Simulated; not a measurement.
**Cr wire along [100], 3 atoms a period: bands by functional and under strain**

Aim: is the Cr wire along [100], 3 atoms a period a metal or a semiconductor?

Method: DFT PBE, plane waves, PAW; relaxation of a wire's period, in the first sound run; inputs show where later runs differ.

## 1. Starting point

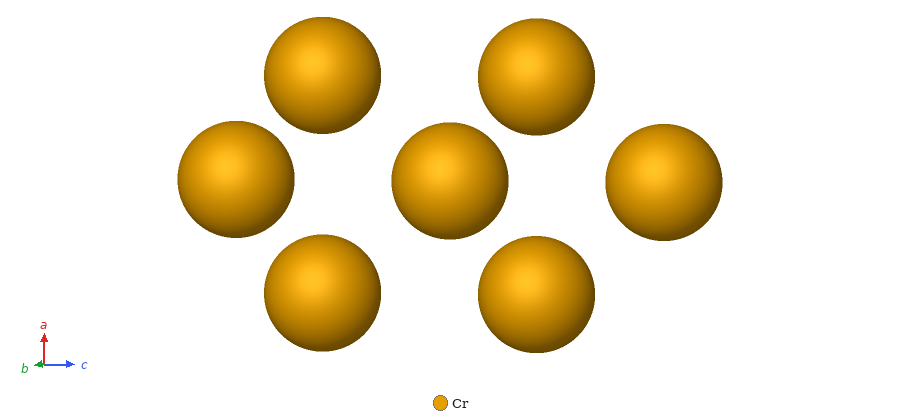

Start, viewed from the side, with the c axis across the page; chromium orange. 1×1×2 cells are drawn. Some periodic images of atoms are drawn too.

The cell holds 3 atoms: 3 Cr. Its edges and angles: a = 9.650 Å, b = 8.225 Å, c = 2.850 Å, α = 90.0°, β = 90.0°, γ = 90.0°. Vacuum lies along a and b. The structure's axis is c.

Coordinates:

```cif
data_structure
_symmetry_space_group_name_H-M 'P 1'
_symmetry_Int_Tables_number 1
_cell_length_a 9.6500
_cell_length_b 8.2250
_cell_length_c 2.8500
_cell_angle_alpha 90.000
_cell_angle_beta 90.000
_cell_angle_gamma 90.000
_cell_volume 226.21
loop_
_atom_site_label
_atom_site_type_symbol
_atom_site_fract_x
_atom_site_fract_y
_atom_site_fract_z
_atom_site_occupancy
Cr1 Cr 0.50000 0.41337 0.00000 1
Cr2 Cr 0.35233 0.58663 0.50000 1
Cr3 Cr 0.64767 0.58663 0.50000 1
```

## 2. The relaxed wire

Band widths follow the bond lengths, so the wire is relaxed first. The atoms and the third cell vector are free; the box across stays fixed as vacuum. Moments are seeded so that a magnetic state can form if it lies lower. A Fermi-Dirac smearing is set since the result may be a metal. The pressure printed is a third of the stress's trace over the whole box, vacuum included; only the stress along the axis is relaxed.

Contents of input.yaml:

```yaml
crystal:
  lattice:
    - [9.65, 0.0, 0.0]
    - [0.0, 8.225, 0.0]
    - [0.0, 0.0, 2.85]
  atoms:
    - { symbol: Cr, position: [0.5, 0.41337386, 0.0], spin: 4.0 }
    - { symbol: Cr, position: [0.352331606, 0.58662614, 0.5], spin: 4.0 }
    - { symbol: Cr, position: [0.647668394, 0.58662614, 0.5], spin: 4.0 }
magnetization:
  spin_polarized: true
kpoints:
  mp_grid: { grid: [1, 1, 29] }
scf:
  occupations: { method: fermi_dirac, width: 0.05 }
hamiltonian:
  xc: pbe
relax:
  cell: { fix: [a, b, alpha, beta, gamma] }
  max_steps: 60
```

On the command line:

```sh
> dft run input.yaml --threads 8 --pin off --max-ram 16384MiB --backend cpu --events-out ev --progress --plain --runs-dir out
```

Numbers of over 12 decimals in the logs are rounded to 6 here.

Output:

```text
Engine: dft, aarch64-unknown-linux-gnu
Pseudopotentials: kind: paw
Pseudopotential: Cr, paw, valence charge 14, recommended cutoff 420 eV (normal), Cr.paw
Functional definition: PBE
  parameter kappa = 0.804
  parameter beta = 0.066725
  exchange = pbe_x(kappa = kappa, mu = beta*pi^2/3)
  correlation = pbe_c(beta = beta)
Crystal: 3 atoms, lattice volume = 226.208 Å³
Basis set: ecut = 420 eV, 4455 PW (Γ), exchange–correlation on 144×120×40 points (8 copies of the dense FFT grid, shifted against one another)
Bands: 33, of which v1, the nominal top of the filled ones, is band 21 counted from 1 (20 counted from 0)
Symmetry: 4 space group operations
Space group: Pmm2 (ITA 25), of the structure as read, at distance tolerance 6.1e-5 Å
Magnetic group: BNS 25.57 (UNI 155), of the structure as read, at distance tolerance 6.1e-5 Å
k-points: 15 of 29
Non-local potential: Cr, projectors of the file, l = 0: 3, l = 1: 2, l = 2: 3, l = 3: 1
PAW form: soft (Blöchl's): semilocal exchange-correlation on the pseudo side does not see the compensation charge
PAW one-centre angular grid: Cr, 590 points (default); XC on 64 Gauss nodes
Initial density: superposition of atomic densities (neutral atoms: chi_scale 0, normalization atom)
Starting moments: Σ|m| = 12 μB on 3 of 3 sites
Initial wavefunctions: pseudopotential atomic-orbital guess
Functional: x = pbe(κ = 0.804, μ = 0.219515), c = pbe(β = 0.066725)
SCF iter   1: F=—  HF=-10125.645083 eV  |F-HF|=—  |Δ(HF+E_count)|=         —  Δρ=3.27e-2 (↑3.27e-2 ↓2.16e-2)  dr2=7.79e0  dr2_m=7.19e-1  M=10.249 μB ∫|m|=10.253 μB  β_m=0.30  ethr=3.10e-3  ⟨swp⟩=7.0  Hψ=4294  notcnv=0
Mixer restart at iter 1: flushing history
preconditioner: auto → LDOS  [metal: Δε(μ)=0.020 eV  Ē_g=4.524 eV  σ=0.050 eV  W_gap=0.10  n_scr=26 (ndim 8)  ℏωp=10.5 eV  f_vac=0.585  D(μ)=8.93/eV (n_scr^D=76)]
spin=Collinear: LDOS preconditioning applied to the charge; magnetization (m = ρ↑ − ρ↓) channel mixes plain (no charge-response kernel on spin).
SCF iter   2: F=—  HF=-10124.140434 eV  |F-HF|=—  |Δ(HF+E_count)|=    1.50e0  Δρ=1.52e-2 (↑1.52e-2 ↓1.47e-2)  dr2=1.81e0  dr2_m=2.74e-1  M=10.532 μB ∫|m|=10.538 μB  β_m=0.42  ethr=3.10e-3  ⟨swp⟩=2.9  Hψ=2017  notcnv=0  defer=37
SCF iter   3: F=—  HF=-10124.108973 eV  |F-HF|=—  |Δ(HF+E_count)|=   3.15e-2  Δρ=8.03e-3 (↑8.03e-3 ↓7.98e-3)  dr2=1.26e-1  dr2_m=1.07e-1  M=10.521 μB ∫|m|=10.535 μB  β_m=0.66  ethr=3.10e-3  ⟨swp⟩=2.0  Hψ=1698  notcnv=0  defer=37
SCF iter   4: F=—  HF=-10131.825615 eV  |F-HF|=—  |Δ(HF+E_count)|=         —  Δρ=1.15e-1 (↑1.15e-1 ↓1.08e-1)  dr2=3.41e-1  dr2_m=2.57e1  M=5.728 μB ∫|m|=11.056 μB  β_m=1.00  ethr=3.00e-4  ⟨swp⟩=2.4  Hψ=1815  notcnv=0  defer=44  κ⁻¹=5.9e-3(r=2)
SCF iter   5: F=—  HF=-10127.022261 eV  |F-HF|=—  |Δ(HF+E_count)|=    4.80e0  Δρ=2.89e-2 (↑2.89e-2 ↓9.96e-3)  dr2=2.11e0  dr2_m=4.00e-1  M=5.271 μB ∫|m|=10.997 μB  β_m=0.66  ethr=1.19e-4  ⟨swp⟩=4.1  Hψ=2811  notcnv=0  defer=47
SCF iter   6: F=—  HF=-10126.566857 eV  |F-HF|=—  |Δ(HF+E_count)|=   4.55e-1  Δρ=2.14e-2 (↑1.88e-2 ↓2.14e-2)  dr2=7.48e-2  dr2_m=8.19e-1  M=5.239 μB ∫|m|=12.025 μB  β_m=0.68  ethr=1.19e-4  ⟨swp⟩=3.5  Hψ=2726  notcnv=0  defer=73
SCF iter   7: F=—  HF=-10126.514117 eV  |F-HF|=—  |Δ(HF+E_count)|=   5.27e-2  Δρ=1.35e-2 (↑1.13e-2 ↓1.35e-2)  dr2=2.90e-2  dr2_m=3.13e-1  M=5.176 μB ∫|m|=12.038 μB  β_m=0.84  ethr=1.19e-4  ⟨swp⟩=2.0  Hψ=1641  notcnv=0  defer=73
SCF iter   8: F=—  HF=-10126.493999 eV  |F-HF|=—  |Δ(HF+E_count)|=   2.01e-2  Δρ=3.99e-3 (↑3.99e-3 ↓2.78e-3)  dr2=8.23e-3  dr2_m=2.28e-2  M=5.091 μB ∫|m|=12.077 μB  β_m=0.80  ethr=6.91e-5  ⟨swp⟩=2.3  Hψ=1717  notcnv=0  defer=73
SCF iter   9: F=—  HF=-10126.494060 eV  |F-HF|=—  |Δ(HF+E_count)|=   6.04e-5  Δρ=1.76e-3 (↑1.19e-3 ↓1.76e-3)  dr2=1.49e-3  dr2_m=4.39e-3  M=5.051 μB ∫|m|=12.099 μB  β_m=0.78  ethr=1.96e-5  ⟨swp⟩=2.0  Hψ=1682  notcnv=0  defer=73
SCF iter  10: F=—  HF=-10126.493832 eV  |F-HF|=—  |Δ(HF+E_count)|=   2.28e-4  Δρ=1.98e-4 (↑1.98e-4 ↓1.96e-4)  dr2=1.54e-4  dr2_m=6.56e-5  M=5.042 μB ∫|m|=12.111 μB  β_m=0.84  ethr=3.55e-6  ⟨swp⟩=2.1  Hψ=1609  notcnv=0  defer=73
SCF iter  11: F=—  HF=-10126.493863 eV  |F-HF|=—  |Δ(HF+E_count)|=   3.14e-5  Δρ=1.13e-4 (↑6.98e-5 ↓1.13e-4)  dr2=4.74e-5  dr2_m=1.43e-5  M=5.045 μB ∫|m|=12.112 μB  β_m=0.83  ethr=3.67e-7  ⟨swp⟩=2.0  Hψ=1403  notcnv=0  defer=73
SCF iter  12: F=—  HF=-10126.493858 eV  |F-HF|=—  |Δ(HF+E_count)|=   5.57e-6  Δρ=5.50e-5 (↑5.50e-5 ↓5.37e-5)  dr2=6.87e-6  dr2_m=4.51e-6  M=5.046 μB ∫|m|=12.113 μB  β_m=0.89  ethr=1.13e-7  ⟨swp⟩=2.0  Hψ=1358  notcnv=0  defer=73
SCF iter  13: F=—  HF=-10126.493858 eV  |F-HF|=—  |Δ(HF+E_count)|=   2.53e-7  Δρ=1.41e-5 (↑1.41e-5 ↓8.84e-6)  dr2=5.25e-7  dr2_m=1.63e-7  M=5.046 μB ∫|m|=12.112 μB  β_m=0.89  ethr=1.64e-8  ⟨swp⟩=2.0  Hψ=1264  notcnv=0  defer=73
SCF iter  14: F=—  HF=-10126.493858 eV  |F-HF|=—  |Δ(HF+E_count)|=   1.40e-7  Δρ=6.50e-6 (↑5.50e-6 ↓6.50e-6)  dr2=1.20e-7  dr2_m=4.56e-8  M=5.046 μB ∫|m|=12.112 μB  β_m=0.80  ethr=1.25e-9  ⟨swp⟩=2.1  Hψ=1487  notcnv=0  defer=73
SCF iter  15: F=-10126.493858 eV  HF=-10126.493858 eV  |F-HF|=1.04e-8  |Δ(HF+E_count)|=   2.21e-8  Δρ=1.93e-6 (↑9.38e-7 ↓1.93e-6)  dr2=1.89e-8  dr2_m=1.86e-9  M=5.046 μB ∫|m|=12.112 μB  ethr=2.38e-10  ⟨swp⟩=2.2  Hψ=3014  notcnv=0
SCF 1 converged in 15 iterations: F = -10126.493858 eV  dr2 = 1.89e-8
  greatest PAW one-centre occupation: 1.000 electrons in one spin orbital (limit 2), on the Cr atom at site 0 (counted from 0), in its partial waves of l = 0
relax step   1: F+E_penalty+E_count = -10126.49385767 eV  Δ(F+E_penalty+E_count) = +0.000e0 eV  max|allowed force component| = 5.362e-1 eV/Å  Δτ_max = 0.0000 Å  P = -0.209 GPa  Ω = 226.208 Å³  fix = [a, b, alpha, beta, gamma]  reactions: a -0.035, b -0.546 GPa  (15 SCF iters, dr2 threshold 1.00e-7 eV, accepted)
Crystal: 3 atoms, lattice volume = 227.731 Å³
Basis set: ecut = 420 eV, 4471 PW (Γ), exchange–correlation on 144×120×40 points (8 copies of the dense FFT grid, shifted against one another)
Initial density: handed on by an earlier stage of this run
Starting moments: Σ|m| = 12 μB on 3 of 3 sites; this step starts from the density that it was given
Initial wavefunctions: those handed on with the density
iter 1 solved again at ethr=1.47e-5 eV; its pass at ethr=3.10e-3 eV (dr2=6.18e-3 eV) is discarded
SCF iter   1: F=—  HF=-10126.285988 eV  |F-HF|=—  |Δ(HF+E_count)|=         —  Δρ=1.52e-2 (↑1.52e-2 ↓1.47e-2)  dr2=6.66e-3  dr2_m=4.66e-1  M=5.038 μB ∫|m|=11.964 μB  β_m=0.30  ethr=1.47e-5  ⟨swp⟩=1.9  Hψ=4571  notcnv=0
[...]
relax step   3: F+E_penalty+E_count = -10126.53177226 eV  Δ(F+E_penalty+E_count) = -1.206e-2 eV  max|allowed force component| = 2.225e-1 eV/Å  Δτ_max = 0.0865 Å  P = +0.343 GPa  Ω = 227.587 Å³  energy of the carried Pulay correction = -9.926e-5 eV  fix = [a, b, alpha, beta, gamma]  reactions: a +0.683, b +0.101 GPa  (10 SCF iters, dr2 threshold 3.00e-7 eV, accepted)
[...]
relax step   4: F+E_penalty+E_count = -10126.54111246 eV  Δ(F+E_penalty+E_count) = -9.340e-3 eV  max|allowed force component| = 3.270e-2 eV/Å  Δτ_max = 0.0504 Å  P = +0.063 GPa  Ω = 227.622 Å³  energy of the carried Pulay correction = -1.018e-4 eV  fix = [a, b, alpha, beta, gamma]  reactions: a +0.190, b -0.071 GPa  (9 SCF iters, dr2 threshold 3.00e-7 eV, accepted)
[...]
relax step   5: F+E_penalty+E_count = -10126.54152186 eV  Δ(F+E_penalty+E_count) = -4.094e-4 eV  max|allowed force component| = 7.296e-3 eV/Å  Δτ_max = 0.0107 Å  P = +0.051 GPa  Ω = 228.151 Å³  energy of the carried Pulay correction = -1.396e-4 eV  fix = [a, b, alpha, beta, gamma]  reactions: a +0.243, b -0.072 GPa  (8 SCF iters, dr2 threshold 6.68e-8 eV, accepted)
Initial wavefunctions: pseudopotential atomic-orbital guess (no wavefunctions were taken with the density)
iter 1 solved again at ethr=1.15e-6 eV; its pass at ethr=3.10e-3 eV (dr2=4.83e-4 eV) is discarded
SCF iter   1: F=—  HF=-10126.538810 eV  |F-HF|=—  |Δ(HF+E_count)|=         —  Δρ=6.35e-5 (↑6.35e-5 ↓4.93e-5)  dr2=1.20e-5  dr2_m=1.06e-6  M=5.101 μB ∫|m|=11.475 μB  β_m=0.65  ethr=1.15e-6  ⟨swp⟩=3.0  Hψ=6698  notcnv=0
preconditioner: auto → LDOS  [metal: Δε(μ)=0.029 eV  Ē_g=4.131 eV  σ=0.050 eV  W_gap=0.14  n_scr=10 (ndim 8)  ℏωp=10.4 eV  f_vac=0.617  D(μ)=3.64/eV (n_scr^D=20)]
spin=Collinear: LDOS preconditioning applied to the charge; magnetization (m = ρ↑ − ρ↓) channel mixes plain (no charge-response kernel on spin).
SCF iter   2: F=—  HF=-10126.541114 eV  |F-HF|=—  |Δ(HF+E_count)|=   2.30e-3  Δρ=2.39e-5 (↑2.39e-5 ↓1.78e-5)  dr2=2.03e-6  dr2_m=1.74e-7  M=5.100 μB ∫|m|=11.475 μB  β_m=0.42  ethr=2.86e-8  ⟨swp⟩=3.1  Hψ=1851  notcnv=0
SCF iter   3: F=—  HF=-10126.541259 eV  |F-HF|=—  |Δ(HF+E_count)|=   1.46e-4  Δρ=1.79e-5 (↑1.79e-5 ↓1.34e-5)  dr2=6.74e-7  dr2_m=8.18e-8  M=5.099 μB ∫|m|=11.476 μB  β_m=0.63  ethr=4.83e-9  ⟨swp⟩=2.9  Hψ=1744  notcnv=0
SCF iter   4: F=—  HF=-10126.541555 eV  |F-HF|=—  |Δ(HF+E_count)|=   2.96e-4  Δρ=8.08e-6 (↑8.08e-6 ↓6.48e-6)  dr2=5.43e-7  dr2_m=2.62e-8  M=5.099 μB ∫|m|=11.476 μB  β_m=0.81  ethr=1.60e-9  ⟨swp⟩=3.3  Hψ=1935  notcnv=0
SCF iter   5: F=—  HF=-10126.541670 eV  |F-HF|=—  |Δ(HF+E_count)|=   1.15e-4  Δρ=3.66e-6 (↑3.66e-6 ↓3.60e-6)  dr2=1.63e-7  dr2_m=1.24e-8  M=5.099 μB ∫|m|=11.476 μB  β_m=0.79  ethr=1.29e-9  ⟨swp⟩=3.1  Hψ=1824  notcnv=0
SCF iter   6: F=—  HF=-10126.541683 eV  |F-HF|=—  |Δ(HF+E_count)|=   1.24e-5  Δρ=1.71e-6 (↑1.71e-6 ↓1.16e-6)  dr2=4.46e-8  dr2_m=1.69e-9  M=5.099 μB ∫|m|=11.476 μB  β_m=0.85  ethr=3.88e-10  ⟨swp⟩=2.9  Hψ=1462  notcnv=0
SCF iter   7: F=—  HF=-10126.541686 eV  |F-HF|=—  |Δ(HF+E_count)|=   3.37e-6  Δρ=1.09e-6 (↑1.09e-6 ↓4.74e-7)  dr2=1.56e-8  dr2_m=6.71e-10  M=5.099 μB ∫|m|=11.476 μB  β_m=0.86  ethr=1.06e-10  ⟨swp⟩=2.7  Hψ=1419  notcnv=0
SCF iter   8: F=—  HF=-10126.541687 eV  |F-HF|=—  |Δ(HF+E_count)|=   3.80e-7  Δρ=2.46e-7 (↑2.24e-7 ↓2.46e-7)  dr2=9.69e-10  dr2_m=5.95e-11  M=5.099 μB ∫|m|=11.476 μB  β_m=0.93  ethr=3.72e-11  ⟨swp⟩=2.2  Hψ=1285  notcnv=0
SCF iter   9: F=—  HF=-10126.541682 eV  |F-HF|=—  |Δ(HF+E_count)|=   4.30e-6  Δρ=7.32e-7 (↑7.32e-7 ↓5.69e-7)  dr2=5.84e-9  dr2_m=5.41e-10  M=5.099 μB ∫|m|=11.476 μB  β_m=0.93  ethr=2.31e-12  ⟨swp⟩=5.2  Hψ=2596  notcnv=0
SCF iter  10: F=—  HF=-10126.541682 eV  |F-HF|=—  |Δ(HF+E_count)|=   1.78e-8  Δρ=5.57e-7 (↑5.57e-7 ↓4.19e-7)  dr2=2.07e-9  dr2_m=3.23e-10  M=5.099 μB ∫|m|=11.476 μB  β_m=0.97  ethr=2.31e-12  ⟨swp⟩=2.7  Hψ=1408  notcnv=0
SCF iter  11: F=—  HF=-10126.541682 eV  |F-HF|=—  |Δ(HF+E_count)|=   7.28e-8  Δρ=8.65e-8 (↑8.63e-8 ↓8.65e-8)  dr2=7.07e-11  dr2_m=6.17e-12  M=5.099 μB ∫|m|=11.476 μB  β_m=0.97  ethr=2.31e-12  ⟨swp⟩=3.2  Hψ=1542  notcnv=0
SCF iter  12: F=—  HF=-10126.541682 eV  |F-HF|=—  |Δ(HF+E_count)|=  6.06e-10  Δρ=8.09e-8 (↑8.09e-8 ↓7.73e-8)  dr2=9.93e-11  dr2_m=7.26e-12  M=5.099 μB ∫|m|=11.476 μB  β_m=0.97  ethr=1.00e-12  ⟨swp⟩=2.2  Hψ=1279  notcnv=0
SCF iter  13: F=-10126.541682 eV  HF=-10126.541682 eV  |F-HF|=9.09e-12  |Δ(HF+E_count)|=   1.02e-9  Δρ=2.19e-8 (↑2.19e-8 ↓1.75e-8)  dr2=2.38e-12  dr2_m=4.46e-13  M=5.099 μB ∫|m|=11.476 μB  ethr=1.00e-12  ⟨swp⟩=4.4  Hψ=3919  notcnv=0
the starting moments were not kept: 1 of 3 ended reversed and 2 kept their direction, counting a site from 0.1 μB. The largest reversed, site 0 (counted from 0, in the order of the report's site_moments_mub), started with +4.0 μB and closes at -2.7e0 μB in its sphere.
SCF 6 converged in 13 iterations: F = -10126.541682 eV  dr2 = 2.38e-12
relax step   6: F+E_penalty+E_count = -10126.54168230 eV  Δ(F+E_penalty+E_count) = -1.604e-4 eV  max|allowed force component| = 7.415e-3 eV/Å  Δτ_max = 0.0000 Å  P = +0.053 GPa  Ω = 228.151 Å³  fix = [a, b, alpha, beta, gamma]  reactions: a +0.244, b -0.071 GPa  stress off target by 1.55e-2 GPa on what of the cell is left free  SCF on the basis re-selected at this cell (its energy is not comparable with the rows above)  (13 SCF iters)
basis re-selected at this cell: Δ(F+E_penalty+E_count) = -1.604e-4 eV, ΔP = +0.002 GPa vs the last step (what re-selecting the basis moved, of the pressure what is left beyond the Pulay correction that the steps carried, after the strain that the cell walked since its last selection, with what the two solves' SCF thresholds leave and, on support functions, any second-order correction that the steps lacked; it is no m [...]
SCF converged after 13 iterations
Magnetization: 5.0987 μB (23.5494 up, 18.4506 down)
Absolute magnetization: 11.4760 μB (∫|ρ↑−ρ↓|, with the PAW one-centre terms)
Spin contamination: 2.4921 ħ² per cell (⟨S²⟩ above its minimum at these occupations)
Per-site moments (μB) at R_I (Å): [(-2.652429, 0.984503), (3.266505, 0.984503), (3.266505, 0.984503)]
Free energy (F): -10126.541682 eV
Harris-Foulkes:  -10126.541682 eV  (|F-HF|=9.09e-12)
Internal energy: -10126.512315 eV  (E = F + TS)
E sigma→0 (E₀):  -10126.526999 eV
Entropy (-TS):   -0.029367 eV (-9.789 meV/atom)
Fermi energy:    0.200906 eV
--- Per-component energies (eV) ---
  E_band       = -1205.818569
  E_kinetic    = 1025.265718
  E_local      = -14019.154682  (includes V_loc(G=0)·N_el)
  E_nonlocal   = 258.343956
  E_hartree    = 6398.342678
  E_xc         = -409.922085
  E_vxc        = -521.922609  (∫ρ·V_xc dr)
  E_paw        = -3602.228386  (= ΣΔE_a)
  E_vpaw       = -745.037341  (= ΣTr[D̂ρ^β])
  E_aug_tail   = 0.001085  (compensation charges beyond the density's cutoff)
  E_ewald      = 222.839400
  E_smearing   = -0.029367  (= −TS)
  E_closure    = 0.000000  (closes the sum)
  Σ components = -10126.541682   (vs F -10126.541682, Δ=0.00e0)
--- Forces (eV/Å), atoms counted from 1 ---
  atom   1  Cr     0.00000000     0.00741432     0.00000000
  atom   2  Cr     0.00573699    -0.00370804     0.00000000
  atom   3  Cr    -0.00573699    -0.00370804     0.00000000
  max |Σ_I F_I| component: 1.76e-6 eV/Å
--- Stress (GPa, compression-positive) ---
        0.243945       0.000000       0.000000
        0.000000      -0.070539       0.000000
        0.000000       0.000000      -0.015486
  P = ⅓ Tr σ = 0.0526 GPa (0.526 kbar)
--- Relaxed structure (5 steps of the walk, 5 accepted, 1 SCFs on fresh bases) ---
  F+E_penalty+E_count = -10126.54168230 eV   max|allowed force component| = 7.415e-3 eV/Å   (the final SCF, on the basis selected at the relaxed cell)
  cell:  # Å, volume = 228.1507 Å³
    - [9.65, 0.0, 0.0]
    - [0.0, 8.225, 0.0]
    - [0.0, 0.0, 2.874475]
  atoms:
    - { symbol: Cr, position: [0.5, 0.428319, 0.0] }
    - { symbol: Cr, position: [0.350136, 0.579153, 0.5] }
    - { symbol: Cr, position: [0.649864, 0.579153, 0.5] }
```

Elapsed: 23 s, on 8 threads of Arm Neoverse V1, shared host; peak memory 0.74 GiB.

Step by step:

| step | energy less that of the first step (eV) | largest force component (eV/Å) | pressure (GPa) | volume (Å³) |
| --- | --- | --- | --- | --- |
| 1 | 0.0000 | 0.5362 | -0.21 | 226.21 |
| 2 | -0.0259 | 0.3807 | -0.21 | 227.73 |
| 3 | -0.0379 | 0.2225 | 0.34 | 227.59 |
| 4 | -0.0473 | 0.0327 | 0.06 | 227.62 |
| 5 | -0.0477 | 0.0073 | 0.05 | 228.15 |
| 6* | -0.0478 | 0.0074 | 0.05 | 228.15 |

Relaxation steps marked * repeat the geometry before them on a plane-wave basis chosen anew for their cell, so energy and pressure can jump there.

The run keeps the 4 symmetry operations that it works with, so distortions that break them were not tested.

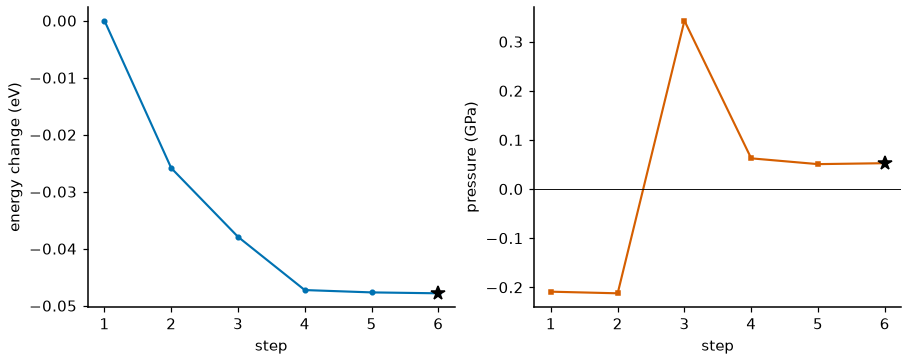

Energy and pressure along the relaxation. Stars mark steps on a basis chosen anew.

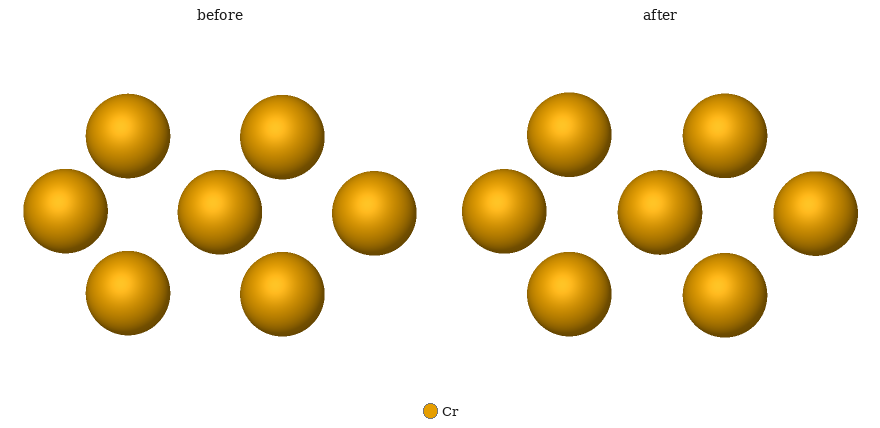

Before and after, at one scale.

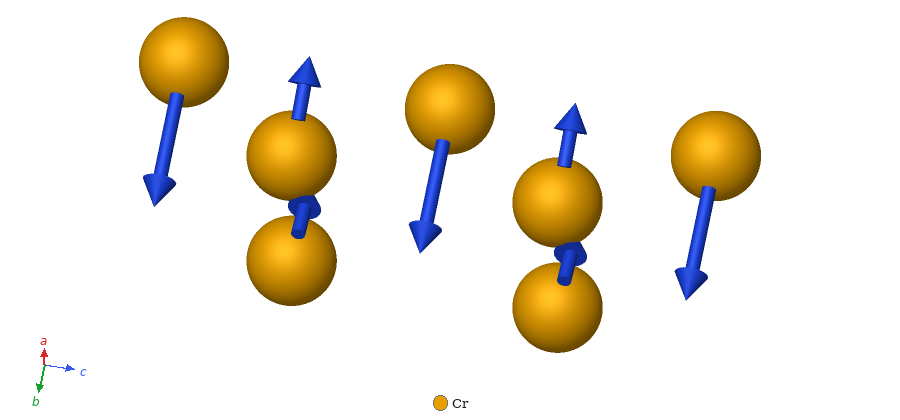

Displacements in the relaxation, exaggerated, measured against the changing cell; the longest in the cell stands for 0.12 Å. 1×1×2 cells are drawn. Some periodic images of atoms are drawn too.

| cell as run | before | after | change |
| --- | --- | --- | --- |
| c (Å) | 2.850 | 2.874 | +0.9 % |

The atoms that moved most (Å, along periodic axes as changes of fractional coordinates times the final cell, across vacuum about the mean position):

| atom | dx | dy | dz | length |
| --- | --- | --- | --- | --- |
| Cr1 | 0.000 | 0.123 | 0.000 | 0.123 |
| Cr3 | 0.021 | -0.061 | 0.000 | 0.065 |
| Cr2 | -0.021 | -0.061 | 0.000 | 0.065 |

Final coordinates:

```xyz
3
Lattice="9.6500 0.0000 0.0000 0.0000 8.2250 0.0000 0.0000 0.0000 2.8745" Properties=species:S:1:pos:R:3
Cr    4.8250    3.5229    0.0000
Cr    3.3788    4.7635    1.4372
Cr    6.2712    4.7635    1.4372
```

This step gave:

- energy at zero smearing: -10126.5270 eV
- total moment: 5.099 μB
- absolute moment: 11.48 μB
- cell length along the wire: 2.874 Å

(Continued in part 2 of 4.)

[Logs are printed without paths, hosts, clocks, repeated set-up lines and the standing remarks that a program may print on its own settings, such as how far it seeks lower states.]

[Hosts, paths, dates, database ids (printed as entryN), source tags and the programs' standing remarks are cut or masked in the printed files.]
